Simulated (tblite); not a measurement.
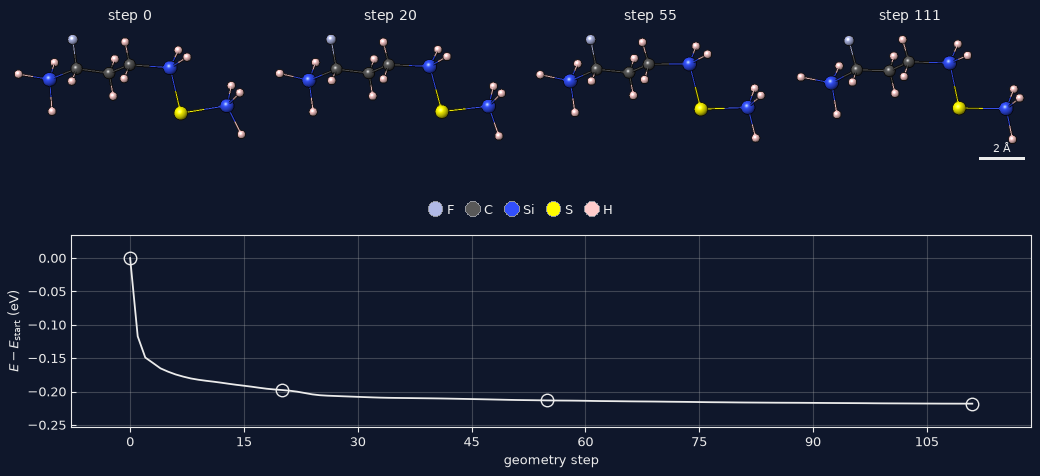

Frames of a relaxation of C$_{3}$H$_{13}$FSSi$_{3}$, marked on the history of the run. A ball-and-stick model, seen from a free direction.

All numbers below come from GFN2-xTB geometry optimisation, gas phase in tblite 0.8.0. 

**Describe the path.**

After 111 geometry steps the energy has fallen by 0.218 eV. The atom that moves furthest after the best rigid fit is an H atom (0.47 Å). By element the largest moves are H 0.47 Å, S 0.29 Å, Si 0.22 Å, F 0.18 Å, C 0.16 Å. Near-neighbour distances that change, for instance: C–Si 1.866 → 1.921 Å, H–Si 1.500 → 1.461 Å, C–F 1.363 → 1.397 Å, C–Si 1.863 → 1.892 Å. Bond angles that change, for instance: Si–S–Si 95.3° → 103.7°, S–Si–H 108.6° → 103.0°, H–Si–H 106.9° → 111.7°. Cost: 1.1 s on 1 thread of Arm Neoverse V2 (shared host). From step 0 to 20: an H atom moves most (0.13 Å), energy −0.198 eV. From step 20 to 55: H atoms move most (0.18 Å), energy −0.016 eV. From step 55 to 111: an H atom moves most (0.18 Å), energy −0.005 eV.

```json
{"step": "0", "E − E(0), eV": "0.0000"}
{"step": "1", "E − E(0), eV": "-0.1173"}
{"step": "2", "E − E(0), eV": "-0.1490"}
{"step": "3", "E − E(0), eV": "-0.1571"}
{"step": "4", "E − E(0), eV": "-0.1652"}
{"step": "5", "E − E(0), eV": "-0.1702"}
{"step": "6", "E − E(0), eV": "-0.1744"}
{"step": "7", "E − E(0), eV": "-0.1776"}
{"step": "8", "E − E(0), eV": "-0.1803"}
{"step": "9", "E − E(0), eV": "-0.1823"}
{"step": "10", "E − E(0), eV": "-0.1838"}
{"step": "15", "E − E(0), eV": "-0.1912"}
{"step": "21", "E − E(0), eV": "-0.1987"}
{"step": "26", "E − E(0), eV": "-0.2061"}
{"step": "31", "E − E(0), eV": "-0.2083"}
{"step": "37", "E − E(0), eV": "-0.2098"}
{"step": "42", "E − E(0), eV": "-0.2106"}
{"step": "47", "E − E(0), eV": "-0.2117"}
{"step": "53", "E − E(0), eV": "-0.2129"}
{"step": "58", "E − E(0), eV": "-0.2135"}
{"step": "63", "E − E(0), eV": "-0.2143"}
{"step": "68", "E − E(0), eV": "-0.2148"}
{"step": "74", "E − E(0), eV": "-0.2156"}
{"step": "79", "E − E(0), eV": "-0.2162"}
{"step": "84", "E − E(0), eV": "-0.2166"}
{"step": "90", "E − E(0), eV": "-0.2169"}
{"step": "95", "E − E(0), eV": "-0.2173"}
{"step": "100", "E − E(0), eV": "-0.2177"}
{"step": "106", "E − E(0), eV": "-0.2180"}
{"step": "111", "E − E(0), eV": "-0.2181"}
```
